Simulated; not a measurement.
# AlClH2O2: what the fields show

```yaml
atoms:
  - { symbol: Al, position_ang: [-0.1452, 0.5321, 0.0228] }
  - { symbol: O, position_ang: [0.9147, -0.9281, 0.1399] }
  - { symbol: O, position_ang: [-1.6425, -0.1946, -0.4230] }
  - { symbol: H, position_ang: [-1.2953, -1.1103, -0.4365] }
  - { symbol: Cl, position_ang: [0.3072, 2.5585, 0.3397] }
  - { symbol: H, position_ang: [1.8611, -0.8575, 0.3571] }
```

Not at a stationary point (largest force 1.9 eV/Å).

These are results of RKS revPBE/def2-SVP, not measurements.

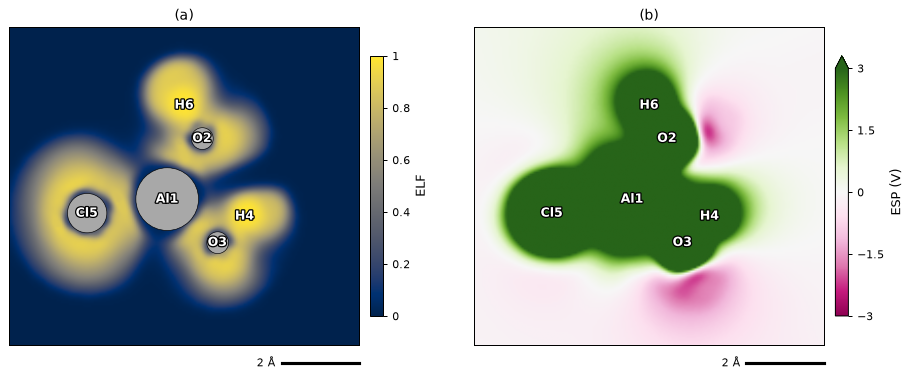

Figure 1. (a) electron localisation function; (b) electrostatic potential on the molecular plane. Grey discs cover the atomic cores in the ELF map.

Describe what can be read from this map.

The plane passes through Al, O, H and Cl nuclei.
Al–O (1.72 Å): the ELF peaks at about 0.90 in the valence shell of O, 0.6 Å from its nucleus, and is about 0.45 at the midpoint.
Al–Cl (2.10 Å): the ELF peaks at about 0.85 in the valence shell of Cl, 1.0 Å from its nucleus, and is about 0.80 at the midpoint.
O–H (0.97 Å): the ELF climbs to about 1 towards the hydrogen, as it does in any bond to H; an ordinary covalent bond to hydrogen.
Al–O (1.81 Å): the ELF peaks at about 0.85 in the valence shell of O, 0.7 Å from its nucleus, and is about 0.45 at the midpoint.
The ELF also peaks beside O3, Cl5 and O2, away from the bonds: lone-pair regions.
In this plane, outside the dense part of the molecule, the potential is most negative (−2.1 V) near O2.

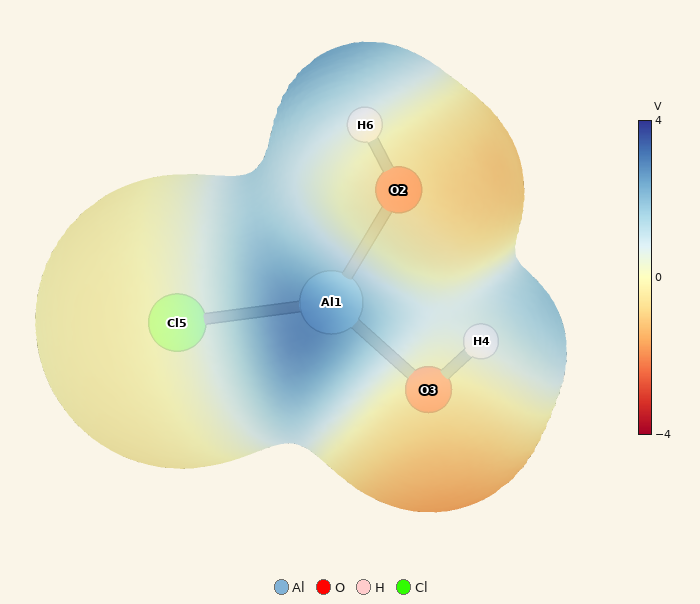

Figure 2. The electrostatic potential painted on the density surface at 0.002 e/bohr³, seen at a tilt; red is negative and blue positive.

Which sites attract a positive test charge, and which a negative one?

A positive charge is drawn to the negative regions and a negative charge to the positive ones. The most negative region (about −1.6 V) lies over O3, the most positive (about +3.0 V) over Al1. O3 is a likely acceptor of a hydrogen bond.

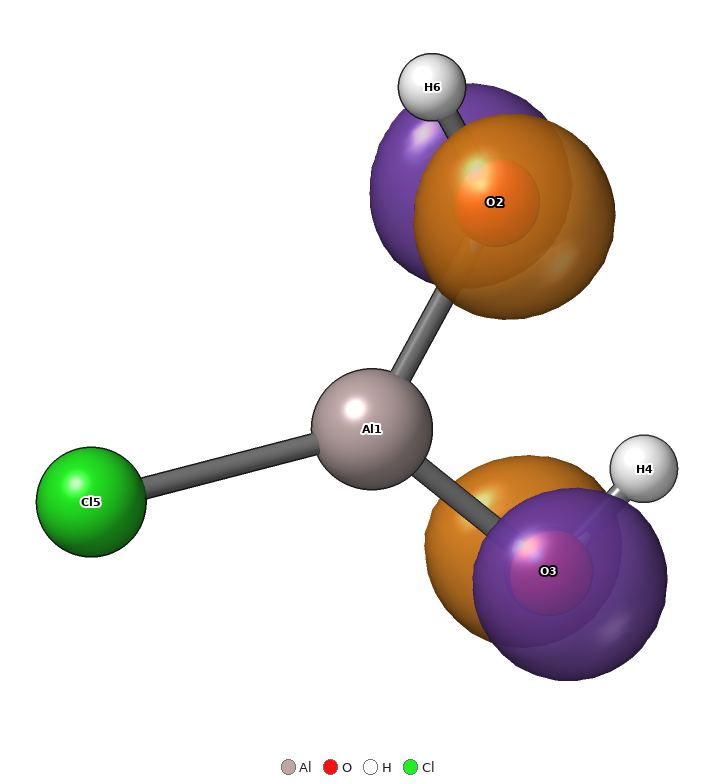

Figure 3. One frontier orbital at ±0.2 Å⁻³ᐟ² (orange and purple are the two phases), seen at a tilt.

Which orbital is it: HOMO or LUMO?

The HOMO, at −6.81 eV. It lies mainly on O2 (about 50 %) and O3 (about 40 %); it changes sign across the molecular plane (π type).

Timing: the revPBE/def2-SVP relaxation behind this (6 atoms in its input) needed 8.9 s of wall time on 2 threads of Intel Xeon 6975P-C (Granite Rapids), with a peak memory of 0.15 GiB. Command: `dft run input.yaml --threads 2 --pin off --max-ram 3072MiB --backend cpu --events-out ev --progress --plain --runs-dir out`. The host was shared, and the program was a development build.
